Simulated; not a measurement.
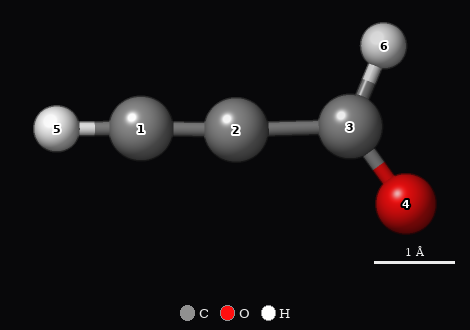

Figure 1. The structure as given in the input (ball-and-stick view, seen on its broad side; atoms are numbered from 1 in the order of the input).

## Geometry relaxation of C$_{3}$H$_{2}$O

C$_{3}$H$_{2}$O, SMILES C#CC=O, computed with CCSD(T)/cc-pVDZ, RHF.

The geometry comes from this level: PBE0-D4/def2-TZVP. Figures and captions count atoms from 1; the log counts them from 0 in places.

Input:
```yaml
crystal:
  periodic: [false, false, false]
  atoms:
    - {symbol: C, position_ang: [-0.362100, 1.068300, -1.031800]}
    - {symbol: C, position_ang: [-0.096200, 0.205600, -0.238600]}
    - {symbol: C, position_ang: [0.272800, -0.794900, 0.734400]}
    - {symbol: O, position_ang: [-0.319100, -1.829900, 0.889400]}
    - {symbol: H, position_ang: [-0.613300, 1.822400, -1.741500]}
    - {symbol: H, position_ang: [1.160000, -0.535700, 1.342000]}
basis:
  gaussian:
    orbitals: cc-pVDZ
correlation:
  method: ccsd_t
accuracy: high
scf:
  omitted_lower_state_checks: [cluster_reference]
relax:
  f_tol: 0.002
output:
  orbitals: {seedname: orbitals}
```

Run as:
```bash
dft run input.yaml --threads 1 --pin off --max-ram 3480MiB --events-out events.jsonl --progress --plain --runs-dir runs
```

The program's output:
```
The last accepted step is kept in runs//last_step.txt (removed where the run ends without a failure and the disk answers)
Functional definition: HF
  name "HF"
  exchange = exact_x
  correlation = 0
these checks for a lower state are left out or cut short: cluster_reference
1453 factors; integrals over basis functions are off by at most 1.7e-9 eV
mean field evaluation 1: about -5155.1228 eV, gradient 3.5e1 eV
mean field evaluation 2: about -5155.1234 eV, gradient 3.5e1 eV
mean field evaluation 4: about -5158.0156 eV, gradient 3.9e0 eV
mean field evaluation 8: about -5158.0841 eV, gradient 1.1e-1 eV
mean field -5158.08413328 eV, -189.5560956232 hartree, gradient 3.3e-8 eV, S^2 0.000000; 0 other end points of the search recorded, 0 dependent functions left out; unrestricted orbitals would lower it
4 core orbitals not correlated: weight in the atoms' cores, before any rotation towards them, 1.000 or more for the frozen orbitals, at most 0.000 for the correlated occupied ones
reference -5158.08413328 eV, -189.5560956232 hartree; 10, 10 occupied and 52, 52 virtual orbitals, 1453 factors
second order -15.08748101 eV of doubles, -0.00000000 eV of singles
cycle   1  -14.99461594 eV  change    9.3e-2 eV  update   1.1e-1
cycle   2  -15.47281722 eV  change   -4.8e-1 eV  update   3.6e-2
cycle   3  -15.61401305 eV  change   -1.4e-1 eV  update   1.9e-2
cycle   4  -15.61553382 eV  change   -1.5e-3 eV  update   5.7e-3
cycle   5  -15.61791619 eV  change   -2.4e-3 eV  update   2.5e-3
cycle   6  -15.61930568 eV  change   -1.4e-3 eV  update   7.5e-4
cycle   7  -15.61910612 eV  change    2.0e-4 eV  update   3.0e-4
cycle   8  -15.61904802 eV  change    5.8e-5 eV  update   9.2e-5
cycle   9  -15.61904411 eV  change    3.9e-6 eV  update   3.8e-5
cycle  10  -15.61903211 eV  change    1.2e-5 eV  update   1.3e-5
cycle  11  -15.61902360 eV  change    8.5e-6 eV  update   4.7e-6
cycle  12  -15.61902757 eV  change   -4.0e-6 eV  update   2.2e-6
cycle  13  -15.61902642 eV  change    1.2e-6 eV  update   7.7e-7
cycle  14  -15.61902694 eV  change   -5.2e-7 eV  update   3.1e-7
cycle  15  -15.61902713 eV  change   -2.0e-7 eV  update   1.3e-7
cycle  16  -15.61902701 eV  change    1.3e-7 eV  update   6.5e-8
cycle  17  -15.61902706 eV  change   -5.7e-8 eV  update   3.8e-8
cycle  18  -15.61902633 eV  change    7.3e-7 eV  update   1.9e-7
cycle  19  -15.61902629 eV  change    4.3e-8 eV  update   6.5e-8
cycle  20  -15.61902623 eV  change    5.7e-8 eV  update   2.5e-8
cycle  21  -15.61902622 eV  change    1.3e-8 eV  update   7.6e-9
cycle  22  -15.61902622 eV  change   7.8e-10 eV  update   2.7e-9
cycle  23  -15.61902622 eV  change    1.3e-9 eV  update   1.2e-9
perturbative correction -0.62454540 eV, -0.0229516203 hartree
the calculation of the forces begins
relax step   1: F+E_penalty+E_count = -5174.32770491 eV  Δ(F+E_penalty+E_count) = +0.000e0 eV  max|allowed force component| = 1.865e0 eV/Å  Δτ_max = 0.0000 Å  (46 SCF iters, accepted)
these checks for a lower state are left out or cut short: starts, cluster_reference, orbital_swaps, neighbouring_geometries, increment
1453 factors; integrals over basis functions are off by at most 1.7e-9 eV
mean field evaluation 16: about -5157.9390 eV, gradient 2.5e0 eV
mean field -5157.95758471 eV, -189.5514450489 hartree, gradient 1.6e-8 eV, S^2 0.000000; 0 other end points of the search recorded, 0 dependent functions left out; unrestricted orbitals would lower it
[... from here on the field's lines of each further geometry are left out, up to the last ...]
relax step   2: F+E_penalty+E_count = -5174.40739462 eV  Δ(F+E_penalty+E_count) = -7.969e-2 eV  max|allowed force component| = 2.434e-1 eV/Å  Δτ_max = 0.0406 Å  (45 SCF iters, accepted)
relax step   3: F+E_penalty+E_count = -5174.40729863 eV  Δ(F+E_penalty+E_count) = +9.599e-5 eV  max|allowed force component| = 2.739e-1 eV/Å  Δτ_max = 0.0140 Å  (47 SCF iters, rejected (line search))
relax step   4: F+E_penalty+E_count = -5174.40957976 eV  Δ(F+E_penalty+E_count) = -2.185e-3 eV  max|allowed force component| = 3.832e-2 eV/Å  Δτ_max = 0.0070 Å  (49 SCF iters, accepted)
relax step   5: F+E_penalty+E_count = -5174.40963820 eV  Δ(F+E_penalty+E_count) = -5.845e-5 eV  max|allowed force component| = 6.663e-3 eV/Å  Δτ_max = 0.0032 Å  (49 SCF iters, accepted)
relax step   6: F+E_penalty+E_count = -5174.40963951 eV  Δ(F+E_penalty+E_count) = -1.305e-6 eV  max|allowed force component| = 3.907e-3 eV/Å  Δτ_max = 0.0010 Å  (36 SCF iters, accepted)
4 core orbitals not correlated: weight in the atoms' cores, before any rotation towards them, 1.000 or more for the frozen orbitals, at most 0.000 for the correlated occupied ones
reference -5157.94635803 eV, -189.5510324759 hartree; 10, 10 occupied and 52, 52 virtual orbitals, 1453 factors
second order -15.30466532 eV of doubles, -0.00000000 eV of singles
cycle   1  -15.13628708 eV  change    1.7e-1 eV  update   1.1e-1
cycle   2  -15.64537395 eV  change   -5.1e-1 eV  update   3.8e-2
cycle   3  -15.79814940 eV  change   -1.5e-1 eV  update   2.1e-2
cycle   4  -15.80142303 eV  change   -3.3e-3 eV  update   6.3e-3
cycle   5  -15.80457420 eV  change   -3.2e-3 eV  update   2.8e-3
cycle   6  -15.80627709 eV  change   -1.7e-3 eV  update   8.7e-4
cycle   7  -15.80604714 eV  change    2.3e-4 eV  update   3.4e-4
cycle   8  -15.80598401 eV  change    6.3e-5 eV  update   1.1e-4
cycle   9  -15.80598444 eV  change   -4.3e-7 eV  update   4.5e-5
cycle  10  -15.80597005 eV  change    1.4e-5 eV  update   1.6e-5
cycle  11  -15.80595792 eV  change    1.2e-5 eV  update   5.9e-6
cycle  12  -15.80596266 eV  change   -4.7e-6 eV  update   2.7e-6
cycle  13  -15.80596095 eV  change    1.7e-6 eV  update   1.0e-6
cycle  14  -15.80596163 eV  change   -6.8e-7 eV  update   4.3e-7
cycle  15  -15.80596183 eV  change   -1.9e-7 eV  update   1.6e-7
cycle  16  -15.80596193 eV  change   -9.9e-8 eV  update   8.2e-8
cycle  17  -15.80596189 eV  change    4.1e-8 eV  update   5.0e-8
cycle  18  -15.80596186 eV  change    2.8e-8 eV  update   3.3e-8
cycle  19  -15.80595999 eV  change    1.9e-6 eV  update   2.5e-7
cycle  20  -15.80596016 eV  change   -1.7e-7 eV  update   8.4e-8
cycle  21  -15.80595997 eV  change    1.9e-7 eV  update   4.2e-8
cycle  22  -15.80595991 eV  change    6.3e-8 eV  update   1.6e-8
cycle  23  -15.80595990 eV  change    8.5e-9 eV  update   5.4e-9
cycle  24  -15.80595990 eV  change   -3.7e-9 eV  update   2.4e-9
cycle  25  -15.80595991 eV  change   -2.5e-9 eV  update   1.1e-9
cycle  26  -15.80595991 eV  change  -7.0e-10 eV  update  3.8e-10
perturbative correction -0.65732367 eV, -0.0241561993 hartree
the calculation of the forces begins
relax step   7: F+E_penalty+E_count = -5174.40964160 eV  Δ(F+E_penalty+E_count) = -2.097e-6 eV  max|allowed force component| = 1.717e-3 eV/Å  Δτ_max = 0.0004 Å  (36 SCF iters, accepted)
these checks for a lower state are left out or cut short: cluster_reference
1453 factors; integrals over basis functions are off by at most 1.6e-9 eV
mean field -5157.94635803 eV, -189.5510324759 hartree, gradient 2.0e-8 eV, S^2 0.000000; 1 other end points of the search recorded, 0 dependent functions left out; unrestricted orbitals would lower it
4 core orbitals not correlated: weight in the atoms' cores, before any rotation towards them, 1.000 or more for the frozen orbitals, at most 0.000 for the correlated occupied ones
reference -5157.94635803 eV, -189.5510324759 hartree; 10, 10 occupied and 52, 52 virtual orbitals, 1453 factors
second order -15.30466532 eV of doubles, -0.00000000 eV of singles
cycle   1  -15.13628708 eV  change    1.7e-1 eV  update   1.1e-1
cycle   2  -15.64537395 eV  change   -5.1e-1 eV  update   3.8e-2
cycle   3  -15.79814940 eV  change   -1.5e-1 eV  update   2.1e-2
cycle   4  -15.80142303 eV  change   -3.3e-3 eV  update   6.3e-3
cycle   5  -15.80457419 eV  change   -3.2e-3 eV  update   2.8e-3
cycle   6  -15.80627712 eV  change   -1.7e-3 eV  update   8.7e-4
cycle   7  -15.80604713 eV  change    2.3e-4 eV  update   3.4e-4
cycle   8  -15.80598403 eV  change    6.3e-5 eV  update   1.1e-4
cycle   9  -15.80598445 eV  change   -4.2e-7 eV  update   4.5e-5
cycle  10  -15.80597001 eV  change    1.4e-5 eV  update   1.6e-5
cycle  11  -15.80595788 eV  change    1.2e-5 eV  update   5.9e-6
cycle  12  -15.80596271 eV  change   -4.8e-6 eV  update   2.7e-6
cycle  13  -15.80596100 eV  change    1.7e-6 eV  update   1.0e-6
cycle  14  -15.80596163 eV  change   -6.3e-7 eV  update   4.2e-7
cycle  15  -15.80596180 eV  change   -1.7e-7 eV  update   1.6e-7
cycle  16  -15.80596189 eV  change   -9.1e-8 eV  update   7.8e-8
cycle  17  -15.80596184 eV  change    5.2e-8 eV  update   4.5e-8
cycle  18  -15.80596186 eV  change   -1.3e-8 eV  update   3.3e-8
cycle  19  -15.80595999 eV  change    1.9e-6 eV  update   2.5e-7
cycle  20  -15.80596017 eV  change   -1.8e-7 eV  update   8.4e-8
cycle  21  -15.80595996 eV  change    2.0e-7 eV  update   3.8e-8
cycle  22  -15.80595991 eV  change    5.3e-8 eV  update   1.4e-8
cycle  23  -15.80595991 eV  change    1.6e-9 eV  update   5.1e-9
cycle  24  -15.80595991 eV  change   6.1e-10 eV  update   2.7e-9
cycle  25  -15.80595991 eV  change    1.2e-9 eV  update   1.6e-9
cycle  26  -15.80595991 eV  change   7.2e-10 eV  update  6.0e-10
```

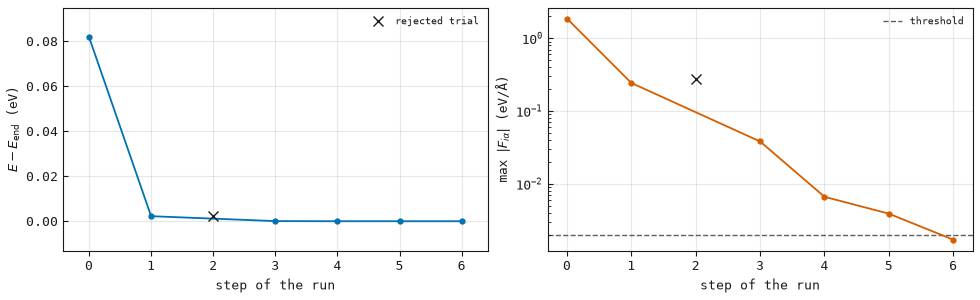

Figure 2. Progress of the relaxation, step by step (the first geometry is step 0 here and step 1 in the log).

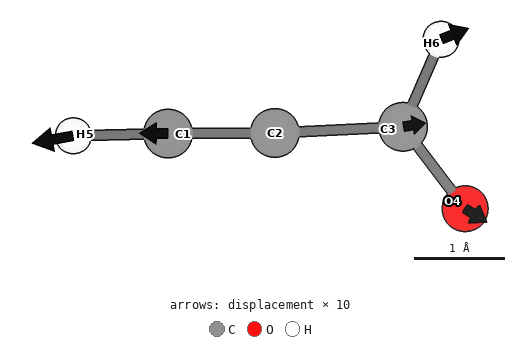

Figure 3. The starting structure with the displacements as black arrows, magnified 10 times (ball-and-stick view, seen at a tilt). The two geometries are laid on each other by the best rigid fit. H5 moves most after the best rigid fit: 0.048 Å. By element the largest moves are H 0.048 Å, C 0.033 Å, O 0.031 Å. Among the contacts that change: C1–C2 1.202 → 1.232 Å, C2–C3 1.444 → 1.473 Å, C3–O4 1.202 → 1.219 Å, C1–H5 1.066 → 1.080 Å. Over 6 geometry steps the energy falls by 0.082 eV. The largest force component goes from 1.9 to 0.0017 eV/Å. The line search rejected the trial step at point 2 (counted from 0) and went back. (Atoms are counted from 1 in the order of the input.)

```
perturbative correction -0.65732367 eV, -0.0241561993 hartree
the calculation of the forces begins
Total energy: -5174.40964161 eV, -190.1560469882 hartree
Atom 0 at    -0.368975     1.092401    -1.053531 Å, force    -0.001312    -0.000965    -0.000511 eV/Å
Atom 1 at    -0.091280     0.211806    -0.238264 Å, force     0.000842     0.000877     0.000123 eV/Å
Atom 2 at     0.282007    -0.811156     0.753115 Å, force    -0.001717    -0.001022    -0.000807 eV/Å
Atom 3 at    -0.326340    -1.857392     0.901028 Å, force     0.000847     0.000820     0.000206 eV/Å
Atom 4 at    -0.630469     1.851580    -1.775707 Å, force     0.000576     0.000470     0.000208 eV/Å
Atom 5 at     1.177157    -0.551440     1.367259 Å, force     0.000763    -0.000180     0.000781 eV/Å
Dipole moment:     0.182309     0.460582    -0.139907 e Å
Checks for a lower state left out: cluster_reference
```

Trajectory as extended XYZ (Å, eV, eV/Å), 7 frames, from step=1 to step=7:
```
6
Properties=species:S:1:pos:R:3:forces:R:3 step=1 energy=-5174.32770
C    -0.3621    1.0683   -1.0318   -0.5725   1.8655  -1.7129
C    -0.0962    0.2056   -0.2386    0.4401  -1.4972   1.3577
C     0.2728   -0.7949    0.7344    0.7618   0.5360   0.3183
O    -0.3191   -1.8299    0.8894   -0.8305  -1.4281   0.2016
H    -0.6133    1.8224   -1.7415   -0.1374   0.4041  -0.3829
H     1.1600   -0.5357    1.3420    0.3386   0.1196   0.2182
6
Properties=species:S:1:pos:R:3:forces:R:3 step=2 energy=-5174.40740
C    -0.3688    1.0893   -1.0512    0.0386  -0.1065   0.1032
C    -0.0952    0.2057   -0.2375   -0.0973   0.2434  -0.2392
C     0.2785   -0.8076    0.7483    0.1662  -0.0989   0.1960
O    -0.3220   -1.8557    0.9032   -0.1188  -0.1550   0.0015
H    -0.6237    1.8503   -1.7690   -0.0347   0.0873  -0.0874
H     1.1733   -0.5462    1.3601    0.0461   0.0297   0.0258
6
Properties=species:S:1:pos:R:3:forces:R:3 step=3 energy=-5174.40730 accepted=F
C    -0.3693    1.0913   -1.0533    0.0108  -0.0241   0.0207
C    -0.0917    0.2056   -0.2430    0.0125   0.0559  -0.1373
C     0.2880   -0.8159    0.7423   -0.1260  -0.0096   0.2739
O    -0.3280   -1.8559    0.9093    0.0632   0.0096  -0.0855
H    -0.6289    1.8560   -1.7704   -0.0064  -0.0013   0.0022
H     1.1719   -0.5453    1.3690    0.0459  -0.0306  -0.0740
6
Properties=species:S:1:pos:R:3:forces:R:3 step=4 energy=-5174.40958
C    -0.3691    1.0917   -1.0535    0.0010  -0.0026   0.0031
C    -0.0938    0.2091   -0.2397   -0.0059   0.0279  -0.0210
C     0.2812   -0.8108    0.7522    0.0066  -0.0383   0.0275
O    -0.3245   -1.8582    0.9035   -0.0089  -0.0003  -0.0069
H    -0.6278    1.8534   -1.7738   -0.0039   0.0032  -0.0067
H     1.1761   -0.5494    1.3653    0.0112   0.0101   0.0039
6
Properties=species:S:1:pos:R:3:forces:R:3 step=5 energy=-5174.40964
C    -0.3689    1.0924   -1.0535   -0.0017  -0.0021  -0.0001
C    -0.0920    0.2112   -0.2386    0.0030   0.0062  -0.0014
C     0.2819   -0.8112    0.7530    0.0048  -0.0001   0.0045
O    -0.3261   -1.8576    0.9014    0.0000  -0.0020   0.0012
H    -0.6300    1.8519   -1.7755    0.0006  -0.0007   0.0009
H     1.1773   -0.5510    1.3671   -0.0067  -0.0013  -0.0051
6
Properties=species:S:1:pos:R:3:forces:R:3 step=6 energy=-5174.40964
C    -0.3688    1.0926   -1.0535   -0.0023  -0.0010  -0.0013
C    -0.0913    0.2119   -0.2383   -0.0015  -0.0030   0.0005
C     0.2818   -0.8113    0.7530    0.0039   0.0030   0.0015
O    -0.3262   -1.8576    0.9013   -0.0023   0.0006  -0.0024
H    -0.6305    1.8516   -1.7758    0.0013   0.0009   0.0005
H     1.1770   -0.5513    1.3671    0.0009  -0.0005   0.0011
6
Properties=species:S:1:pos:R:3:forces:R:3 step=7 energy=-5174.40964
C    -0.3690    1.0924   -1.0535   -0.0013  -0.0010  -0.0005
C    -0.0913    0.2118   -0.2383    0.0008   0.0009   0.0001
C     0.2820   -0.8112    0.7531   -0.0017  -0.0010  -0.0008
O    -0.3263   -1.8574    0.9010    0.0008   0.0008   0.0002
H    -0.6305    1.8516   -1.7757    0.0006   0.0005   0.0002
H     1.1772   -0.5514    1.3673    0.0008  -0.0002   0.0008
```

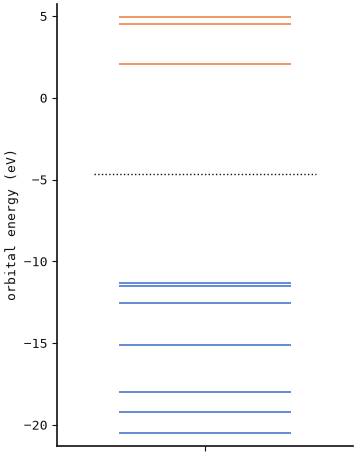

Figure 4. Orbital energies near the frontier (SCF reference); the dotted line parts filled from empty levels, and levels within 0.02 eV of each other stand side by side. Highest filled −11.33 eV, lowest empty 2.06 eV, 13.39 eV apart.

Summary:

| quantity | value |
| --- | --- |
| outcome | converged |
| total energy | −190.156047 hartree |
| SCF energy | −189.551032 hartree |
| MP2 energy | −190.113469 hartree |
| CCSD energy | −190.131891 hartree |
| correlation energy | −0.605015 hartree |
| (T) correction | −0.024156 hartree |
| basis functions | 66 |
| largest force | 0.002 eV/Å |
| T1 diagnostic | 0.017 |
| SCF solution under orbital rotations | stable within restricted orbitals |
| HOMO of the SCF reference | −11.33 eV |
| LUMO of the SCF reference | 2.06 eV |
| hardware | 1 thread of Arm Neoverse V2, 24 GiB of memory available, shared host |
| wall time | 2.8 min |
| peak memory | 0.42 GiB |
